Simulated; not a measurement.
# BiAs (hypothetical, Fm-3m): a volume series of phonon spectra

Wanted: mode Grüneisen parameters of BiAs (hypothetical) and a free-energy fit over volumes. The crystal structure is hypothetical: it was made by swapping elements on a known structure type.

Main program and level: unnamed code; DFT PBEsol, scalar-relativistic, plane waves, PAW.

**1. Set-up**

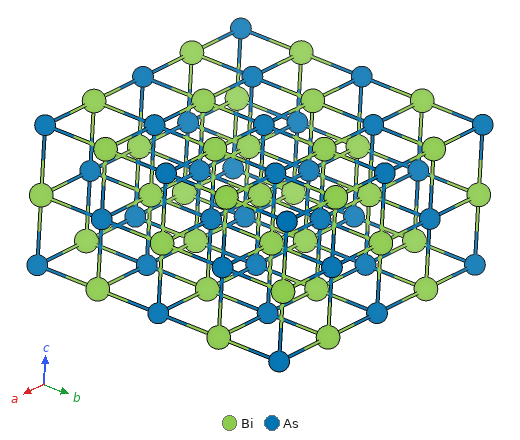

Start, viewed from a free direction; bismuth green, arsenic blue. 2×2×1 cells are drawn. This picture shows the conventional cell, with its axes. Some periodic images of atoms are drawn too.

**2. A first coarse run**

Before spending time, one coarse run tells the gap and the pressure of the starting cell.

input.yaml

```yaml
crystal:
  lattice:
    - [0.0, 2.50835, 2.50835]
    - [2.50835, 0.0, 2.50835]
    - [2.50835, 2.50835, 0.0]
  atoms:
    - { symbol: Bi, position: [0.5, 0.5, 0.5] }
    - { symbol: As, position: [0.0, 0.0, 0.0] }
kpoints:
  mp_grid: { grid: [6, 6, 6] }
hamiltonian:
  xc: pbesol
scf:
  occupations: { method: gaussian, width: 0.1 }
output:
  forces: true
  stress: true
  eigenvalues: true
```

Command:

```bash
> dft run input.yaml --threads 4 --pin off --max-ram 8192MiB --backend cpu --events-out ev --progress --plain --runs-dir out
```

Numbers of over 12 decimals in the logs are rounded to 6 here.

What it wrote:

```text
Engine: dft, aarch64-unknown-linux-gnu
Pseudopotentials: kind: paw
Pseudopotential: Bi, paw, valence charge 15, recommended cutoff 420 eV (normal), Bi.paw
Pseudopotential: As, paw, valence charge 15, recommended cutoff 420 eV (normal), As.paw
Functional definition: PBEsol
  exchange = pbesol_x
  correlation = pbesol_c
Crystal: 2 atoms, lattice volume = 31.564 Å³
Basis set: ecut = 420 eV, 609 PW (Γ), exchange–correlation on 48×48×48 points (8 copies of the dense FFT grid, shifted against one another)
Bands: 19, of which v1, the nominal top of the filled ones, is band 15 counted from 1 (14 counted from 0)
Symmetry: 48 space group operations
Space group: Fm-3m (ITA 225), of the structure as read, at distance tolerance 3.2e-5 Å
k-points: 16 of 216
Non-local potential: Bi, projectors of the file, l = 0: 2, l = 1: 2, l = 2: 2, l = 3: 2
Non-local potential: As, projectors of the file, l = 0: 2, l = 1: 2, l = 2: 3, l = 3: 1
PAW form: soft (Blöchl's): semilocal exchange-correlation on the pseudo side does not see the compensation charge
PAW frozen core: Bi, regenerated for the run's functional, and the local potential with it (the file was generated under x = pbe(κ = 0.804, μ = 0.219515), c = pbe(β = 0.066725))
PAW frozen core: As, regenerated for the run's functional, and the local potential with it (the file was generated under x = pbe(κ = 0.804, μ = 0.219515), c = pbe(β = 0.066725))
PAW one-centre angular grid: Bi, 590 points (default); XC on 64 Gauss nodes
PAW one-centre angular grid: As, 590 points (default); XC on 64 Gauss nodes
Initial density: superposition of atomic densities (neutral atoms: chi_scale 0, normalization atom), corrected by the library's trained network
Initial wavefunctions: pseudopotential atomic-orbital guess
Functional: x = pbesol(κ = 0.804, μ = 0.123457), c = pbesol(β = 0.046)
SCF iter   1: F=—  HF=-17050.482769 eV  |F-HF|=—  |Δ(HF+E_count)|=         —  Δρ=5.25e-3  dr2=3.84e-3  ethr=1.77e-3  ⟨swp⟩=5.1  Hψ=1477  notcnv=0
preconditioner: auto → none  [insulator: Δε(μ)=0.585 eV  Ē_g=20.896 eV  σ=0.100 eV  W_gap=0.83  n_scr=14 (ndim 8)  ℏωp=29.6 eV  f_vac=0.000  D(μ)=0.87/eV (n_scr^D=8)  ε∞_Penn≈3.0]
SCF iter   2: F=—  HF=-17050.482180 eV  |F-HF|=—  |Δ(HF+E_count)|=   5.89e-4  Δρ=2.44e-3  dr2=6.98e-4  ethr=1.28e-5  ⟨swp⟩=1.9  Hψ=503  notcnv=0
SCF iter   3: F=—  HF=-17050.482308 eV  |F-HF|=—  |Δ(HF+E_count)|=   1.28e-4  Δρ=5.24e-4  dr2=7.36e-5  ethr=2.33e-6  ⟨swp⟩=2.1  Hψ=542  notcnv=0
SCF iter   4: F=—  HF=-17050.482282 eV  |F-HF|=—  |Δ(HF+E_count)|=   2.68e-5  Δρ=9.07e-5  dr2=1.07e-6  ethr=2.45e-7  ⟨swp⟩=2.0  Hψ=545  notcnv=0
iter 5 did not close the SCF: its close was put off for the readings that it lacked (scf_convergence_deferred on its scf_iter line)
SCF iter   5: F=-17050.482283 eV  HF=-17050.482282 eV  |F-HF|=1.94e-8  |Δ(HF+E_count)|=   9.42e-7  Δρ=2.12e-5  dr2=5.34e-8  ethr=3.56e-9  ⟨swp⟩=2.0  Hψ=382  notcnv=0
SCF iter   6: F=-17050.482283 eV  HF=-17050.482283 eV  |F-HF|=2.21e-9  |Δ(HF+E_count)|=   2.75e-8  Δρ=2.28e-6  dr2=7.65e-10  ethr=1.78e-10  ⟨swp⟩=3.0  Hψ=1157  notcnv=0
SCF 1 converged in 6 iterations: F = -17050.482283 eV  dr2 = 7.65e-10
  greatest PAW one-centre occupation: 1.000 electrons in one spin orbital (limit 2), on the As atom at site 1 (counted from 0), in its partial waves of l = 2
SCF converged after 6 iterations
Free energy (F): -17050.482283 eV
Harris-Foulkes:  -17050.482283 eV  (|F-HF|=2.21e-9)
Internal energy: -17050.477972 eV  (E = F + TS)
E sigma→0 (E₀):  -17050.480127 eV
Entropy (-TS):   -0.004310 eV (-2.155 meV/atom)
Fermi energy:    22.384452 eV
--- Per-component energies (eV) ---
  E_band       = -33.709734
  E_kinetic    = 432.159793
  E_local      = -2275.335372  (includes V_loc(G=0)·N_el)
  E_nonlocal   = -103.487816
  E_hartree    = 1102.489390
  E_xc         = -240.854198
  E_vxc        = -238.897424  (∫ρ·V_xc dr)
  E_paw        = -12301.698940  (= ΣΔE_a)
  E_vpaw       = -53.125889  (= ΣTr[D̂ρ^β])
  E_aug_tail   = -0.000460  (compensation charges beyond the density's cutoff)
  E_ewald      = -3664.806550
  E_core_change = 1.056181  (= ΣΔE_core)
  E_smearing   = -0.004310  (= −TS)
  E_closure    = -0.000000  (closes the sum)
  Σ components = -17050.482283   (vs F -17050.482283, Δ=0.00e0)
--- Forces (eV/Å), atoms counted from 1 ---
  atom   1  Bi     0.00000000     0.00000000     0.00000000
  atom   2  As    -0.00000000     0.00000000    -0.00000000
  max |Σ_I F_I| component: 3.61e-29 eV/Å
--- Stress (GPa, compression-positive) ---
      110.442182      -0.000000       0.000000
       -0.000000     110.442182      -0.000000
        0.000000       0.000000     110.442182
  P = ⅓ Tr σ = 110.4422 GPa (1104.422 kbar)
--- Band table (eV; the first three rows and the last of 16) ---
  k-point 0: bands = [... 11 lower, 18.6644, 18.6644, 18.6644, 19.3780, 27.1164, 27.1164, 27.1164, 27.1426]
  k-point 1: bands = [... 11 lower, 14.7915, 18.8278, 18.8278, 21.8753, 24.8833, 25.1911, 25.1911, 26.8576]
  k-point 2: bands = [... 11 lower, 10.6067, 19.3953, 19.3953, 21.7467, 22.6360, 22.6360, 23.8136, 29.3594]
  k-point 15: bands = [... 11 lower, 10.3369, 11.9361, 13.7608, 19.5142, 24.6179, 26.1130, 29.0001, 32.0827]
```

The job ended after 0.61 s (4 threads of Arm Neoverse N1, shared host; peak memory 0.29 GiB; 1.6 s of CPU time).

Reading the cycles: dr2 is the Hartree energy of the density residual (eV), the measure of convergence; HF is the Harris–Foulkes estimate of the energy, which meets the free energy F at convergence.

Numbers from this step:

* pressure: 110.4 GPa
* volume per atom: 15.78 Å³
* gap on the k-mesh: 0 eV

The start is under 110 GPa at this level and looks like a metal on this mesh.

**3. A loose first relaxation**

The start is far from rest, so a relaxation with loose thresholds first brings it near the minimum.

input.yaml, as its differences from that of step 2:

```diff
@@ -9,3 +9,3 @@
 kpoints:
-  mp_grid: { grid: [6, 6, 6] }
+  mp_grid: { grid: [8, 8, 8] }
 hamiltonian:
@@ -18 +18,6 @@
   eigenvalues: true
+relax:
+  adjacent_minimum: "off"
+  f_tol: 0.05
+  max_steps: 80
+  cell: { stress_tol: 0.5 }
```

What it wrote:

```text
[...]
Crystal: 2 atoms, lattice volume = 31.564 Å³
Basis set: ecut = 420 eV, 609 PW (Γ), exchange–correlation on 48×48×48 points (8 copies of the dense FFT grid, shifted against one another)
Bands: 19, of which v1, the nominal top of the filled ones, is band 15 counted from 1 (14 counted from 0)
Symmetry: 48 space group operations
[...]
k-points: 29 of 512
[...]
SCF iter   1: F=—  HF=-17050.490152 eV  |F-HF|=—  |Δ(HF+E_count)|=         —  Δρ=4.10e-3  dr2=3.51e-3  ethr=1.77e-3  ⟨swp⟩=5.0  Hψ=2691  notcnv=0
[...]
SCF iter   6: F=-17050.489506 eV  HF=-17050.489506 eV  |F-HF|=2.90e-8  |Δ(HF+E_count)|=   1.01e-6  Δρ=1.41e-5  dr2=7.72e-8  ethr=3.33e-10  ⟨swp⟩=4.0  Hψ=2672  notcnv=0
SCF 1 converged in 6 iterations: F = -17050.489506 eV  dr2 = 7.72e-8
[...]
relax step   1: F+E_penalty+E_count = -17050.48950575 eV  Δ(F+E_penalty+E_count) = +0.000e0 eV  max|allowed force component| = 7.080e-29 eV/Å  Δτ_max = 0.0000 Å  P = +108.872 GPa  Ω = 31.564 Å³  (6 SCF iters, dr2 threshold 1.00e-7 eV, accepted)
Crystal: 2 atoms, lattice volume = 36.409 Å³
Basis set: ecut = 420 eV, 725 PW (Γ), exchange–correlation on 48×48×48 points (8 copies of the dense FFT grid, shifted against one another)
[...]
iter 1 solved again at ethr=5.41e-5 eV; its pass at ethr=3.10e-3 eV (dr2=1.62e-2 eV) is discarded
[...]
SCF iter   7: F=-17052.923160 eV  HF=-17052.923160 eV  |F-HF|=4.06e-9  |Δ(HF+E_count)|=   1.34e-7  Δρ=5.11e-6  dr2=6.86e-9  ethr=6.67e-10  ⟨swp⟩=6.0  Hψ=2781  notcnv=0
SCF 2 converged in 7 iterations: F = -17052.923160 eV  dr2 = 6.86e-9
[...]
relax step   2: F+E_penalty+E_count = -17052.92316026 eV  Δ(F+E_penalty+E_count) = -2.434e0 eV  max|allowed force component| = 1.893e-28 eV/Å  Δτ_max = 0.0000 Å  P = +57.626 GPa  Ω = 36.409 Å³  energy of the carried Pulay correction = -2.323e-3 eV  (7 SCF iters, dr2 threshold 2.00e-7 eV, accepted)
Crystal: 2 atoms, lattice volume = 41.726 Å³
Basis set: ecut = 420 eV, 869 PW (Γ), exchange–correlation on 48×48×48 points (8 copies of the dense FFT grid, shifted against one another)
[...]
SCF iter   7: F=-17054.272206 eV  HF=-17054.272206 eV  |F-HF|=1.19e-8  |Δ(HF+E_count)|=   5.86e-8  Δρ=8.74e-6  dr2=2.20e-8  ethr=6.67e-10  ⟨swp⟩=6.1  Hψ=2740  notcnv=0
SCF 3 converged in 7 iterations: F = -17054.272206 eV  dr2 = 2.20e-8
relax step   3: F+E_penalty+E_count = -17054.27220646 eV  Δ(F+E_penalty+E_count) = -1.349e0 eV  max|allowed force component| = 2.963e-29 eV/Å  Δτ_max = 0.0000 Å  P = +26.442 GPa  Ω = 41.726 Å³  energy of the carried Pulay correction = -4.522e-3 eV  (7 SCF iters, dr2 threshold 2.00e-7 eV, accepted)
[...]
relax step   4: F+E_penalty+E_count = -17054.84156322 eV  Δ(F+E_penalty+E_count) = -5.694e-1 eV  max|allowed force component| = 3.219e-28 eV/Å  Δτ_max = 0.0000 Å  P = +6.446 GPa  Ω = 47.598 Å³  energy of the carried Pulay correction = -6.614e-3 eV  (6 SCF iters, dr2 threshold 2.00e-7 eV, accepted)
[...]
relax step   5: F+E_penalty+E_count = -17054.88992506 eV  Δ(F+E_penalty+E_count) = -4.836e-2 eV  max|allowed force component| = 2.035e-28 eV/Å  Δτ_max = 0.0000 Å  P = -1.233 GPa  Ω = 50.774 Å³  energy of the carried Pulay correction = -7.626e-3 eV  (6 SCF iters, dr2 threshold 2.00e-7 eV, accepted)
[...]
relax step   6: F+E_penalty+E_count = -17054.89220913 eV  Δ(F+E_penalty+E_count) = -2.284e-3 eV  max|allowed force component| = 3.445e-29 eV/Å  Δτ_max = 0.0000 Å  P = -0.024 GPa  Ω = 50.236 Å³  energy of the carried Pulay correction = -7.460e-3 eV  (5 SCF iters, dr2 threshold 2.00e-7 eV, accepted)
[...]
relax step   7: F+E_penalty+E_count = -17054.98579574 eV  Δ(F+E_penalty+E_count) = -9.359e-2 eV  max|allowed force component| = 5.228e-29 eV/Å  Δτ_max = 0.0000 Å  P = +3.276 GPa  Ω = 50.236 Å³  stress off target by 3.28e0 GPa  SCF on the basis re-selected at this cell (its energy is not comparable with the rows above)  (6 SCF iters)
[...]
relax step   8: F+E_penalty+E_count = -17055.00476805 eV  Δ(F+E_penalty+E_count) = -1.897e-2 eV  max|allowed force component| = 4.230e-29 eV/Å  Δτ_max = 0.0000 Å  P = +1.026 GPa  Ω = 51.692 Å³  energy of the carried Pulay correction = -2.998e-4 eV  (6 SCF iters, dr2 threshold 2.00e-7 eV, accepted)
[...]
relax step   9: F+E_penalty+E_count = -17055.00694496 eV  Δ(F+E_penalty+E_count) = -2.177e-3 eV  max|allowed force component| = 8.677e-30 eV/Å  Δτ_max = 0.0000 Å  P = +0.114 GPa  Ω = 52.352 Å³  energy of the carried Pulay correction = -4.507e-4 eV  (6 SCF iters, dr2 threshold 2.00e-7 eV, accepted)
[...]
SCF iter   6: F=-17055.007350 eV  HF=-17055.007350 eV  |F-HF|=3.64e-12  |Δ(HF+E_count)|=  1.09e-11  Δρ=7.89e-9  dr2=3.57e-14  ethr=1.00e-12  ⟨swp⟩=1.9  Hψ=1406  notcnv=0
SCF 10 converged in 6 iterations: F = -17055.007350 eV  dr2 = 3.57e-14
relax step  10: F+E_penalty+E_count = -17055.00734966 eV  Δ(F+E_penalty+E_count) = -4.047e-4 eV  max|allowed force component| = 2.127e-29 eV/Å  Δτ_max = 0.0000 Å  P = +0.104 GPa  Ω = 52.352 Å³  stress off target by 1.04e-1 GPa  SCF on the basis re-selected at this cell (its energy is not comparable with the rows above)  (6 SCF iters)
[...]
SCF converged after 6 iterations
Free energy (F): -17055.007350 eV
[...]
Internal energy: -17055.003684 eV  (E = F + TS)
E sigma→0 (E₀):  -17055.005517 eV
Entropy (-TS):   -0.003666 eV (-1.833 meV/atom)
Fermi energy:    11.061190 eV
[...]
--- Stress (GPa, compression-positive) ---
        0.104006      -0.000000      -0.000000
       -0.000000       0.104006      -0.000000
       -0.000000      -0.000000       0.104006
  P = ⅓ Tr σ = 0.1040 GPa (1.040 kbar)
--- Band table (eV; the first three rows and the last of 29) ---
  k-point 0: bands = [... 11 lower, 4.7171, 9.3817, 9.3817, 9.3817, 14.8210, 14.8210, 14.8210, 16.7514]
  k-point 1: bands = [... 11 lower, 4.1236, 9.4304, 9.4304, 9.6522, 13.9779, 14.0989, 14.0989, 16.4824]
  k-point 2: bands = [... 11 lower, 2.7912, 9.6043, 9.6043, 10.0864, 12.6882, 12.8263, 12.8263, 16.8787]
  k-point 28: bands = [... 11 lower, 0.7249, 6.0137, 6.0137, 10.9064, 11.6622, 16.4016, 16.4016, 18.0955]
--- Relaxed structure (8 steps of the walk, 8 accepted, 2 SCFs on fresh bases) ---
  F+E_penalty+E_count = -17055.00734966 eV   max|allowed force component| = 2.127e-29 eV/Å   (the final SCF, on the basis selected at the relaxed cell)
  cell:  # Å, volume = 52.3524 Å³
    - [0, 2.969173, 2.969173]
    - [2.969173, 0, 2.969173]
    - [2.969173, 2.969173, 0]
  atoms:
    - { symbol: Bi, position: [0.5, 0.5, 0.5] }
    - { symbol: As, position: [0, 0, 0] }
```

Wall time 7.6 s (4 threads); peak memory 0.36 GiB.

Step by step:

```csv
step,energy less that of the first step (eV),largest force component (eV/Å),pressure (GPa),volume (Å³)
1,0.0000,0.0000,108.87,31.56
2,-2.4337,0.0000,57.63,36.41
3,-3.7827,0.0000,26.44,41.73
4,-4.3521,0.0000,6.45,47.60
5,-4.4004,0.0000,-1.23,50.77
6,-4.4027,0.0000,-0.02,50.24
7*,-4.4963,0.0000,3.28,50.24
8,-4.5153,0.0000,1.03,51.69
9,-4.5174,0.0000,0.11,52.35
10*,-4.5178,0.0000,0.10,52.35
```

Relaxation steps marked * repeat the geometry before them on a plane-wave basis chosen anew for their cell, so energy and pressure can jump there.

Forces are held to the 48 operations that the run works with; a distortion that breaks them can't arise in this run.

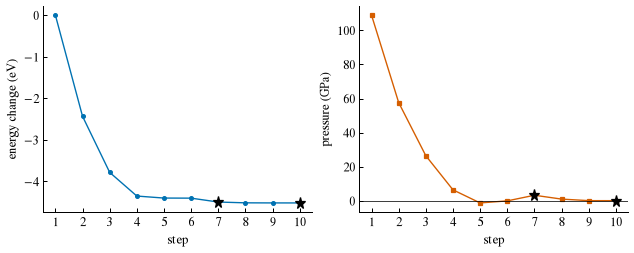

Energy and pressure along the relaxation. Stars mark steps on a basis chosen anew.

```csv
cell as run,before,after,change
a (Å),3.547,4.199,+18.4 %
b (Å),3.547,4.199,+18.4 %
c (Å),3.547,4.199,+18.4 %
volume (Å³/atom),15.78,26.18,+65.9 %
```

Final coordinates:

```xyz
2
Lattice="0.0000 2.9692 2.9692 2.9692 0.0000 2.9692 2.9692 2.9692 0.0000" Properties=species:S:1:pos:R:3 pbc="T T T"
Bi    2.9692    2.9692    2.9692
As    0.0000    0.0000    0.0000
```

Numbers from this step:

```yaml
pressure: 0.1040 GPa
volume_per_atom: 26.18 Å³
```

The relaxation ends with a pressure of 0.10 GPa.

**4. Relaxation**

Phonons are second derivatives about a minimum, so cell and atoms are relaxed first, inside the symmetry of the start.

input.yaml, the sections that differ from step 3:

```yaml
crystal:
  lattice:
    - [0.0, 2.9691730672, 2.9691730672]
    - [2.9691730672, 0.0, 2.9691730672]
    - [2.9691730672, 2.9691730672, 0.0]
  atoms:
    - { symbol: Bi, position: [0.5, 0.5, 0.5] }
    - { symbol: As, position: [0.0, 0.0, 0.0] }
kpoints:
  mp_grid: { grid: [12, 12, 12] }
relax:
  adjacent_minimum: "off"
  f_tol: 0.005
  max_steps: 80
  cell: { stress_tol: 0.05 }
# hamiltonian, scf, output: as in step 3
```

What it wrote:

```text
[...]
Crystal: 2 atoms, lattice volume = 52.352 Å³
Basis set: ecut = 420 eV, 965 PW (Γ), exchange–correlation on 60×60×60 points (8 copies of the dense FFT grid, shifted against one another)
Bands: 19, of which v1, the nominal top of the filled ones, is band 15 counted from 1 (14 counted from 0)
Symmetry: 48 space group operations
[...]
k-points: 72 of 1728
[...]
k-point 71: bands = [... 11 lower, 0.6967, 5.9930, 5.9930, 10.8719, 11.6275, 16.3659, 16.3659, 18.0500]
--- Relaxed structure (3 steps of the walk, 3 accepted, 1 SCFs on fresh bases) ---
[...]
cell:  # Å, volume = 52.4606 Å³
    - [0, 2.971217, 2.971217]
    - [2.971217, 0, 2.971217]
    - [2.971217, 2.971217, 0]
  atoms:
    - { symbol: Bi, position: [0.500000, 0.500000, 0.500000] }
    - { symbol: As, position: [0, 0, 0] }
[key lines of the parts left out:]
SCF converged after 6 iterations
Free energy (F): -17055.013426 eV
Fermi energy:    10.974604 eV
P = ⅓ Tr σ = -0.0006 GPa (-0.006 kbar)
```

Wall time 7.2 s (4 threads); peak memory 0.42 GiB; 26 s of CPU time.

Little changed from the start: no atom moved by 0.005 Å and no cell edge by 0.1 %.

This step gave:

```
pressure          : -5.87e-4 GPa
volume per atom   : 26.23 Å³
gap on the k-mesh : 0.08947 eV
```

**5. A second relaxation**

The relaxation is run once more from where the first one ended, as the script does after a large change of volume or of the gap, with mesh and occupations reviewed.

input.yaml, the sections that differ from step 4:

```yaml
crystal:
  lattice:
    - [0.0, 2.9712171398, 2.9712171398]
    - [2.9712171398, 0.0, 2.9712171398]
    - [2.9712171398, 2.9712171398, 0.0]
  atoms:
    - { symbol: Bi, position: [0.5, 0.5, 0.5] }
    - { symbol: As, position: [0.0, 0.0, 0.0] }
kpoints:
  mp_grid: { grid: [10, 10, 10] }
scf:
  occupations: { method: gaussian, width: 0.01 }
# hamiltonian, output, relax: as in step 4
```

What it wrote:

```text
[...]
Crystal: 2 atoms, lattice volume = 52.461 Å³
Basis set: ecut = 420 eV, 965 PW (Γ), exchange–correlation on 60×60×60 points (8 copies of the dense FFT grid, shifted against one another)
Bands: 19, of which v1, the nominal top of the filled ones, is band 15 counted from 1 (14 counted from 0)
Symmetry: 48 space group operations
[...]
k-points: 47 of 1000
[...]
k-point 46: bands = [... 11 lower, 0.9100, 5.6843, 6.3379, 10.0054, 12.5862, 15.5892, 17.0519, 17.5149]
--- Relaxed structure (1 steps of the walk, 1 accepted, 1 SCFs on fresh bases) ---
[...]
cell:  # Å, volume = 52.4606 Å³
    - [0.0, 2.9712171398, 2.9712171398]
    - [2.9712171398, 0.0, 2.9712171398]
    - [2.9712171398, 2.9712171398, 0.0]
  atoms:
    - { symbol: Bi, position: [0.500000, 0.500000, 0.500000] }
    - { symbol: As, position: [0.0, 0.0, 0.0] }
[key lines of the parts left out:]
SCF converged after 8 iterations
Free energy (F): -17055.013242 eV
Fermi energy:    10.961572 eV
P = ⅓ Tr σ = -0.0060 GPa (-0.060 kbar)
```

Elapsed: 3 s, on 4 threads; peak memory 0.39 GiB.

Little changed from the start: no atom moved by 0.005 Å and no cell edge by 0.1 %.

This step gave:

| Property | Result |
| --- | --- |
| pressure | -0.006040 GPa |
| gap on the k-mesh | 0.09526 eV |

**6. Relaxing to small residual forces and stress**

The relaxation is repeated with tighter thresholds on force and stress, since phonons are sensitive to what is left; a change of mesh or smearing in the input moves the cell too.

input.yaml, the sections that differ from step 5:

```yaml
kpoints:
  mp_grid: { grid: [12, 12, 12] }
relax:
  adjacent_minimum: "off"
  f_tol: 0.001
  max_steps: 60
  cell: { stress_tol: 0.01 }
# crystal, hamiltonian, scf, output: as in step 5
```

What it wrote:

```text
[...]
Crystal: 2 atoms, lattice volume = 52.461 Å³
Basis set: ecut = 420 eV, 965 PW (Γ), exchange–correlation on 60×60×60 points (8 copies of the dense FFT grid, shifted against one another)
Bands: 19, of which v1, the nominal top of the filled ones, is band 15 counted from 1 (14 counted from 0)
Symmetry: 48 space group operations
[...]
k-points: 72 of 1728
[...]
k-point 71: bands = [... 11 lower, 0.6978, 5.9919, 5.9919, 10.8714, 11.6239, 16.3643, 16.3643, 18.0463]
--- Relaxed structure (3 steps of the walk, 3 accepted, 1 SCFs on fresh bases) ---
[...]
cell:  # Å, volume = 52.4690 Å³
    - [0, 2.971376, 2.971376]
    - [2.971376, 0, 2.971376]
    - [2.971376, 2.971376, 0]
  atoms:
    - { symbol: Bi, position: [0.5, 0.5, 0.5] }
    - { symbol: As, position: [0, 0, 0] }
[key lines of the parts left out:]
SCF converged after 12 iterations
Free energy (F): -17055.012868 eV
Fermi energy:    10.962349 eV
P = ⅓ Tr σ = -0.0000 GPa (-0.000 kbar)
```

Run time: 7.9 s. Hardware: 4 threads; peak memory 0.42 GiB.

Little changed from the start: no atom moved by 0.005 Å and no cell edge by 0.1 %.

This step gave:

```
pressure          : -2.17e-5 GPa
gap on the k-mesh : 0.08895 eV
```

The residual pressure is -2.2e-5 GPa, small enough for phonons.

(Part 1 of 3 ends here.)

[Logs are printed without paths, hosts, clocks, repeated set-up lines and the standing remarks that a program may print on its own settings, such as how far it seeks lower states.]

[Hosts, paths, dates, database ids (printed as entryN), source tags and the programs' standing remarks are cut or masked in the printed files.]

[A step with changed settings may run another functional than the one named; its input shows which.]

[Of the runs on displaced cells, only some may be shown.]
